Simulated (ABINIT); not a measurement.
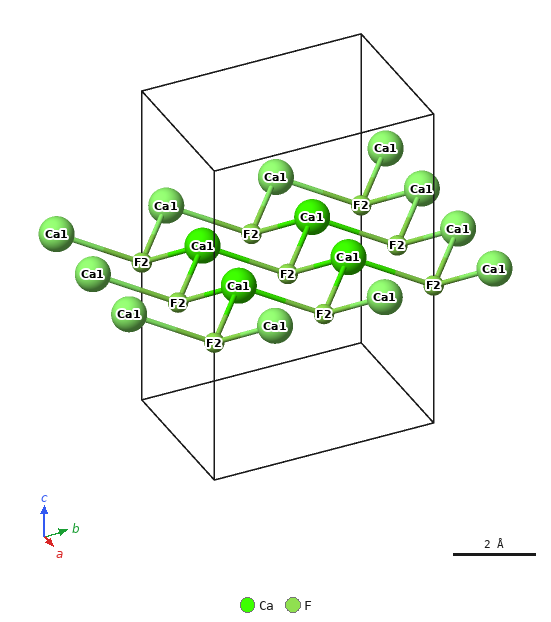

*The structure as given in the input (ball-and-stick view of the 2 × 2 repeat of the cell, with the vacuum cut short, seen slightly off an axis; neighbours outside the cell are drawn fainter; atoms are numbered from 1 in the order of the input). An atom can appear more than once, as a periodic image.*

# Geometry relaxation of CaF (part 1 of 2)

CaF (2 atoms in the cell), computed with Kohn-Sham DFT of a periodic cell, PBE with D3(BJ), JTH PAW PBE v2.0, no spin polarisation (ABINIT 10.8.3).

The program's output:
```
.Version 10.8.3 of ABINIT
 Symmetries : space group P1 (#  1); Bravais aP (primitive triclinic)
================================================================================
 Values of the parameters that define the memory need of the present run
     intxc =       0    ionmov =      22      iscf =      17    lmnmax =      18
     lnmax =       6     mgfft =     216  mpssoang =       3    mqgrid =   14568
     natom =       2  nloc_mem =       2    nspden =       1   nspinor =       1
    nsppol =       1      nsym =       1    n1xccc =       1    ntypat =       2
    occopt =       3   xclevel =       2
       mpw =       10961          nfft =      221184          nkpt =          34
Pmy_natom=         1
 PAW method is used; the additional fine FFT grid is defined by:
   mgfftf=       300    nfftf =    607500
 For the susceptibility and dielectric matrices, or tddft :
   mgfft =       125  nbnd_in_blk=     6    nfft =     40500     npw =       339
================================================================================
================================================================================

--------------------------------------------------------------------------------
------------- Echo of variables that govern the present computation ------------
--------------------------------------------------------------------------------
 -outvars: echo values of preprocessed input variables --------
            acell      7.0391731272E+00  7.0391706150E+00  4.8240286035E+01 Bohr
              amu      4.00780000E+01  1.89984032E+01
          chkprim           0
      chksymtnons           0
           diemix      1.00000000E+00
             ecut      2.30000000E+01 Hartree
           enunit           2
           ionmov          22
           iprcel          45
              ixc          11
         kptrlatt        8    0    0      0    8    0      0    0    1
          kptrlen      5.63133649E+01
            natom           2
            nband          13
            ngfft          32      32     216
          ngfftdg          45      45     300
             nkpt          34
            nstep         120
             nsym           1
            ntime          60
           ntypat           2
           occopt           3
        pawecutdg      4.50000000E+01 Hartree
         pawxcdev           0
           prtden           0
        prtebands           0
           prteig           0
            prtwf           0
            rprim      1.0000000000E+00  0.0000000000E+00  0.0000000000E+00
                      -4.9999883620E-01  8.6602607570E-01  0.0000000000E+00
                       0.0000000000E+00  0.0000000000E+00  1.0000000000E+00
          spgroup           1
           tolmxf      5.00000000E-04
           tolsym      1.00000000E-06
           tolvrs      1.00000000E-09
           tsmear      1.83747000E-03 Hartree
            typat      1  2
           useylm           1
           vdw_xc           7
           xangst      1.8625052914E+00  1.0752959136E+00  7.9329756216E+00
                       0.0000000000E+00  0.0000000000E+00  7.0670773944E+00
            xcart      3.5196249089E+00  2.0320147810E+00  1.4991151288E+01
                       0.0000000000E+00  0.0000000000E+00  1.3354840786E+01
             xred      6.6667000000E-01  3.3333000000E-01  3.1076000000E-01
                       0.0000000000E+00  0.0000000000E+00  2.7684000000E-01
            znucl       20.00000    9.00000

================================================================================

 chkinp: Checking input parameters for consistency.

================================================================================
== DATASET  1 ==================================================================

--- !DatasetInfo
iteration_state: {dtset: 1, }
dimensions: {natom: 2, nkpt: 34, mband: 13, nsppol: 1, nspinor: 1, nspden: 1, mpw: 10961, }
cutoff_energies: {ecut:  23.0, pawecutdg:  45.0, }
electrons: {nelect:   1.70000000E+01, charge:   0.00000000E+00, occopt:   3.00000000E+00, tsmear:   1.83747000E-03, }
meta: {optdriver: 0, ionmov: 22, optcell: 0, iscf: 17, paral_kgb: 0, }
...

 Exchange-correlation functional for the present dataset will be:
  GGA: Perdew-Burke-Ernzerhof functional - ixc=11
  J.P.Perdew, K.Burke, M.Ernzerhof, PRL 77, 3865 (1996)

 Real(R)+Recip(G) space primitive vectors, cartesian coordinates (Bohr,Bohr^-1):
 R(1)=  7.0391731  0.0000000  0.0000000  G(1)=  0.1420621  0.0820194  0.0000000
 R(2)= -3.5195771  6.0961053  0.0000000  G(2)=  0.0000000  0.1640392  0.0000000
 R(3)=  0.0000000  0.0000000 48.2402860  G(3)=  0.0000000  0.0000000  0.0207296
 Unit cell volume ucvol=  2.0700650E+03 bohr^3
 Angles (23,13,12)=  9.00000000E+01  9.00000000E+01  1.19999923E+02 degrees

 Coarse grid specifications (used for wave-functions):

 getcut: wavevector=  0.0000  0.0000  0.0000  ngfft=  32  32 216
         ecut(hartree)=     23.000   => boxcut(ratio)=   2.07403

 Fine grid specifications (used for densities):

 getcut: wavevector=  0.0000  0.0000  0.0000  ngfft=  45  45 300
         ecut(hartree)=     45.000   => boxcut(ratio)=   2.05940

--- Pseudopotential description ------------------------------------------------
- pspini: atom type   1  psp file is ./Ca.GGA_PBE-JTH.xml
 Pseudopotential format is: paw10
 basis_size (lnmax)=  6 (lmn_size= 18), orbitals=   0   0   1   1   2   2
 Spheres core radius: rc_sph= 1.91415326
 Shapefunction is SIN type: shapef(r)=[sin(pi*r/rshp)/(pi*r/rshp)]**2
 Radius for shape functions =  1.70813664
 Compensation charge density is not taken into account in XC energy/potential

- pspini: atom type   2  psp file is ./F.GGA_PBE-JTH.xml
 Pseudopotential format is: paw10
 basis_size (lnmax)=  4 (lmn_size=  8), orbitals=   0   0   1   1
 Spheres core radius: rc_sph= 1.40288605
 Shapefunction is SIN type: shapef(r)=[sin(pi*r/rshp)/(pi*r/rshp)]**2
 Radius for shape functions =  1.20455331
 Compensation charge density is not taken into account in XC energy/potential

   3.72978266E+02                                ecore*ucvol(ha*bohr**3)
--------------------------------------------------------------------------------

================================================================================

=== [ionmov=22] Limited-memory Broyden-Fletcher-Goldfarb-Shanno method
================================================================================

--- Iteration: ( 1/60) Internal Cycle: (1/1)
--------------------------------------------------------------------------------

---SELF-CONSISTENT-FIELD CONVERGENCE--------------------------------------------

--- !BeginCycle
iteration_state: {dtset: 1, itime: 1, icycle: 1, }
solver: {iscf: 17, nstep: 120, nline: 4, wfoptalg: 10, }
tolerances: {tolvrs: 1.00E-09, }
...

     iter   Etot(hartree)      deltaE(h)  residm     nres2
 ETOT  1  -61.501904302879    -6.150E+01 6.732E-02 1.061E+01
 ETOT  2  -61.638921792096    -1.370E-01 2.401E-02 1.889E+01
 ETOT  3  -61.747846996979    -1.089E-01 1.635E-02 3.764E+01
 ETOT  4  -61.560016794463     1.878E-01 1.239E-02 3.293E+00
 ETOT  5  -61.540841342541     1.918E-02 1.726E-02 1.397E-01
 ETOT  6  -61.542149563626    -1.308E-03 1.748E-02 7.543E-02
 ETOT  7  -61.542699000214    -5.494E-04 4.977E-03 6.065E-02
 ETOT  8  -61.543358482684    -6.595E-04 6.491E-03 8.449E-02
 ETOT  9  -61.544146322253    -7.878E-04 1.620E-03 1.032E-01
 ETOT 10  -61.545572208206    -1.426E-03 5.177E-04 1.240E-01
 ETOT 11  -61.547535662001    -1.963E-03 2.092E-04 1.430E-01
 ETOT 12  -61.544780530583     2.755E-03 5.681E-05 1.138E-01
 ETOT 13  -61.540506364561     4.274E-03 1.749E-04 5.508E-02
 ETOT 14  -61.536729950264     3.776E-03 9.540E-04 1.745E-03
 ETOT 15  -61.536844162281    -1.142E-04 1.767E-04 3.400E-03
 ETOT 16  -61.537055755439    -2.116E-04 1.692E-05 7.209E-03
 ETOT 17  -61.536765758421     2.900E-04 2.986E-04 2.252E-03
 ETOT 18  -61.537408878877    -6.431E-04 1.173E-04 1.356E-02
 ETOT 19  -61.537218340471     1.905E-04 1.115E-05 9.778E-03
 ETOT 20  -61.536725894514     4.924E-04 2.189E-04 1.752E-04
 ETOT 21  -61.536730929162    -5.035E-06 5.333E-05 3.562E-04
 ETOT 22  -61.536739052487    -8.123E-06 1.672E-05 6.275E-04
 ETOT 23  -61.536734416637     4.636E-06 5.829E-05 3.067E-05
 ETOT 24  -61.536737330523    -2.914E-06 2.418E-05 5.466E-06
 ETOT 25  -61.536739252073    -1.922E-06 1.551E-05 4.762E-07
 ETOT 26  -61.536738774403     4.777E-07 1.162E-05 9.204E-07
 ETOT 27  -61.536739017460    -2.431E-07 5.034E-06 2.983E-07
 ETOT 28  -61.536739332567    -3.151E-07 6.752E-06 6.072E-08
 ETOT 29  -61.536739303962     2.860E-08 1.549E-06 2.509E-07
 ETOT 30  -61.536739306845    -2.883E-09 1.589E-06 2.103E-07
 ETOT 31  -61.536739303075     3.771E-09 5.791E-07 2.277E-07
 ETOT 32  -61.536739302620     4.542E-10 6.530E-07 2.155E-07
 ETOT 33  -61.536739331085    -2.847E-08 3.296E-07 5.173E-08
 ETOT 34  -61.536739338396    -7.311E-09 3.560E-07 2.242E-08
 ETOT 35  -61.536739342933    -4.536E-09 1.361E-07 1.254E-08
 ETOT 36  -61.536739346743    -3.810E-09 1.708E-07 5.025E-09
 ETOT 37  -61.536739348996    -2.253E-09 7.937E-08 1.583E-09
 ETOT 38  -61.536739348302     6.940E-10 5.865E-08 2.298E-09
 ETOT 39  -61.536739348984    -6.821E-10 3.366E-08 1.216E-09
 ETOT 40  -61.536739350922    -1.938E-09 5.158E-08 8.651E-11

 At SCF step   40       nres2   =  8.65E-11 < tolvrs=  1.00E-09 =>converged.

 Cartesian components of stress tensor (hartree/bohr^3)
  sigma(1 1)=  3.50180476E-06  sigma(3 2)= -2.48240031E-10
  sigma(2 2)=  3.50244857E-06  sigma(3 1)=  4.53615626E-10
  sigma(3 3)=  7.77247254E-07  sigma(2 1)=  6.79969597E-10

--- !ResultsGS
iteration_state: {dtset: 1, itime: 1, icycle: 1, }
comment   : Summary of ground state results
lattice_vectors:
- [  7.0391731,   0.0000000,   0.0000000, ]
- [ -3.5195771,   6.0961053,   0.0000000, ]
- [  0.0000000,   0.0000000,  48.2402860, ]
lattice_lengths: [   7.03917,    7.03917,   48.24029, ]
lattice_angles: [ 90.000,  90.000, 120.000, ] # degrees, (23, 13, 12)
lattice_volume:   2.0700650E+03
convergence: {deltae: -1.938E-09, res2:  8.651E-11, residm:  5.158E-08, diffor: null, }
etotal    :  -6.15367394E+01
entropy   :   0.00000000E+00
fermie    :  -6.95329597E-02
cartesian_stress_tensor: # hartree/bohr^3
- [  3.50180476E-06,   6.79969597E-10,   4.53615626E-10, ]
- [  6.79969597E-10,   3.50244857E-06,  -2.48240031E-10, ]
- [  4.53615626E-10,  -2.48240031E-10,   7.77247254E-07, ]
pressure_GPa:  -7.6313E-02
xred      :
- [  6.6667E-01,   3.3333E-01,   3.1076E-01, Ca]
- [  0.0000E+00,   0.0000E+00,   2.7684E-01,  F]
cartesian_forces: # hartree/bohr
- [ -3.39157933E-07,   2.25186405E-07,  -5.11503720E-04, ]
- [  3.39157933E-07,  -2.25186405E-07,   5.11503720E-04, ]
force_length_stats: {min:   5.11503882E-04, max:   5.11503882E-04, mean:   5.11503882E-04, }
...

 Integrated electronic density in atomic spheres:
 ------------------------------------------------
 Atom  Sphere_radius  Integrated_density
    1        1.91415          7.37912598
    2        1.40289          5.67542497

---OUTPUT-----------------------------------------------------------------------
```

The PBE+D3(BJ) relaxation behind this (2 atoms in its input) needed 4.4 min on 4 MPI ranks of Arm Neoverse V1. Command: `mpirun --bind-to none -np 4 abinit run.abi > log 2>&1`. The host was shared with other jobs.
